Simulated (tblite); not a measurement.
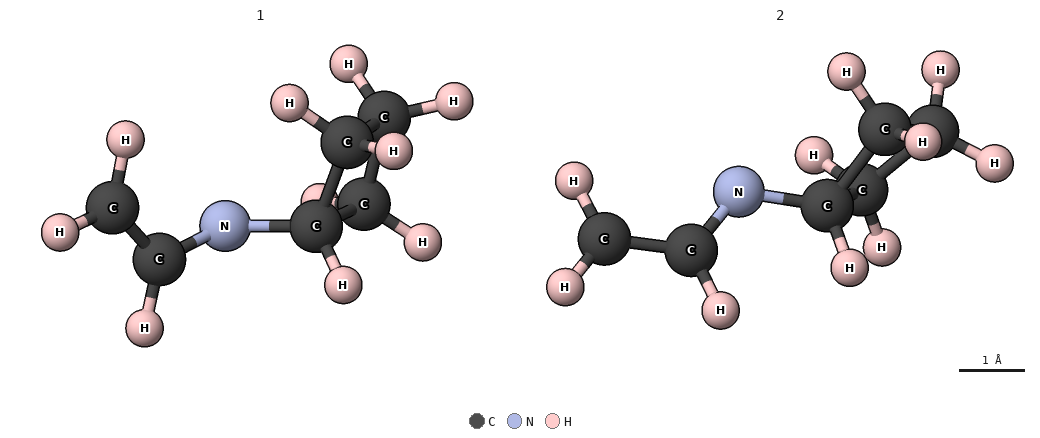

Two geometries of C6H10N (multiplicity 2), drawn at one scale. One is the start of a relaxation, the other its converged end. The picture is a ball-and-stick view, seen at a tilt.

Method: GFN2-xTB geometry optimisation, gas phase (tblite 0.8.0). 

Which one is relaxed?

Answer. Structure 2 is the relaxed one. After 139 geometry steps the energy has fallen by 1.023 eV. The atom that moves furthest after the best rigid fit is an H atom (1.44 Å). Largest moves by element: H 1.44 Å, N 0.79 Å, C 0.70 Å. Among the contacts that change: C–N 1.391 → 1.309 Å, C–N 1.444 → 1.398 Å, C–H 1.128 → 1.087 Å, C–C 1.501 → 1.532 Å. Among the angles between lasting bonds that change: N–C–C 107.0° → 114.5°, C–N–C 126.8° → 119.8°, C–C–H 111.6° → 117.0°. Groups turn about C–N by about 80°, C–N by about 35°. Cost: 0.76 s on 1 thread of Arm Neoverse V1, on a shared host.
